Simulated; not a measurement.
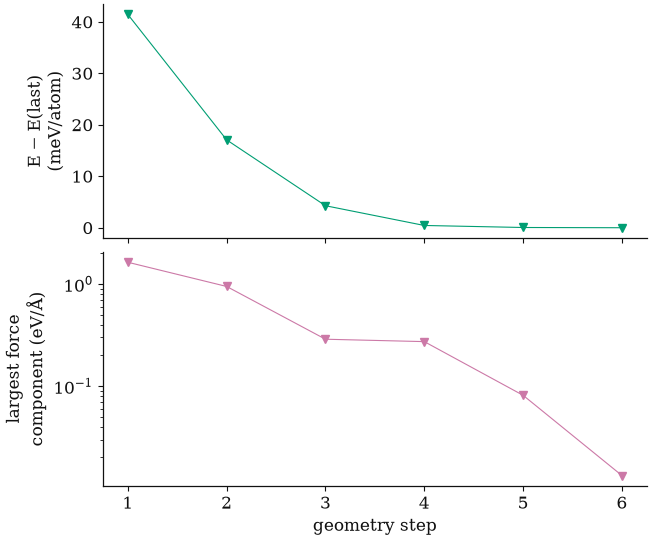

History of a geometry optimisation. Only the atoms move.

The run: ThMg2 (slab, 18 atoms in the cell), by DFT PBEsol, scalar-relativistic, plane waves, PAW; cutoff 420 eV, 6×6×1 k-mesh, Gaussian smearing of 0.1 eV.

How did the optimisation end?

The optimisation met its thresholds at geometry 6, counting the start as the first. The energy fell by about 41 meV/atom from the first step to the last. The largest force component goes from about 1.6 eV/Å at the start to 0.013 eV/Å at the end.

Run time: the PBEsol relaxation behind this (18 atoms in its input) needed 6.2 min of wall time on 4 threads of Arm Neoverse N1, with a peak memory of 2.4 GiB. The host was shared, and the program was a development build.
